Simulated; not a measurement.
The cell of KRb2SbF6 (I4/m). The cell is taken from the end point of a relaxation (final pressure about 5 GPa) with DFT, PAW plane waves, r2scan; the starting structure was generated, so it need not be a known form of this composition.

```
CELL_PARAMETERS angstrom
6.18261 0.00000 0.00000
0.00000 6.18261 0.00000
0.00000 0.00000 9.31661
ATOMIC_POSITIONS crystal
Sb 0.00000 0.00000 0.00000
K 0.50000 0.50000 0.00000
Rb 0.00000 0.50000 0.25000
Rb 0.50000 0.00000 0.25000
F 0.31481 0.84890 0.00000
F 0.84890 0.68519 0.00000
F 0.68519 0.15110 0.00000
F 0.15110 0.31481 0.00000
F 0.50000 0.50000 0.26496
F 0.00000 0.00000 0.23504
Sb 0.50000 0.50000 0.50000
K 0.00000 0.00000 0.50000
Rb 0.50000 0.00000 0.75000
Rb 0.00000 0.50000 0.75000
F 0.81481 0.34890 0.50000
F 0.34890 0.18519 0.50000
F 0.18519 0.65110 0.50000
F 0.65110 0.81481 0.50000
F 0.00000 0.00000 0.76496
F 0.50000 0.50000 0.73504
```

Bond valence s = exp((R0 − d)/b), R0 fitted to published crystal structures with b = 0.37 Å, summed over all anions within 5 Å; R0 in Å: Sb3+–F 1.870; K+–F 1.971; Rb+–F 2.113.

Calculate the bond-valence sums (anions within 5 Å).

Answer.
| site | x, y, z | formal valence | bond-valence sum | difference |
| --- | --- | --- | --- | --- |
| Sb1 | 0.000, 0.000, 0.000 | +3 | 2.68 | -0.32 |
| K1 | 0.500, 0.500, 0.000 | +1 | 1.65 | 0.65 |
| Rb1 | 0.000, 0.500, 0.250 | +1 | 1.03 | 0.03 |
| F1 | 0.315, 0.849, 0.000 | −1 | 1.12 | 0.12 |
| F2 | 0.500, 0.500, 0.265 | −1 | 0.97 | -0.03 |

The global instability index (root mean square of the differences over all atoms) is 0.24 v.u.: above 0.2, which by the usual rule of thumb marks a strained structure, or a parameter that doesn't suit the bond.

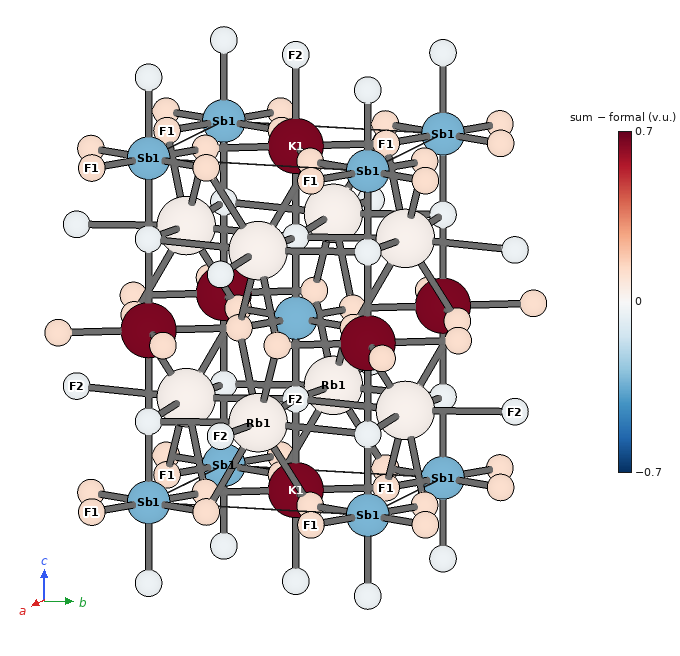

Atoms coloured by sum less the size of the formal valence, view slightly off an axis.

Cost: the run behind this (10 atoms in its input) took 1.9 min (wall time) on 2 threads of Arm Neoverse V1. The command was `dft run input.yaml --threads 2 --pin off --max-ram 3584MiB --backend cpu --events-out ev --progress --plain --runs-dir out`. The host was shared, and the program was a development build.
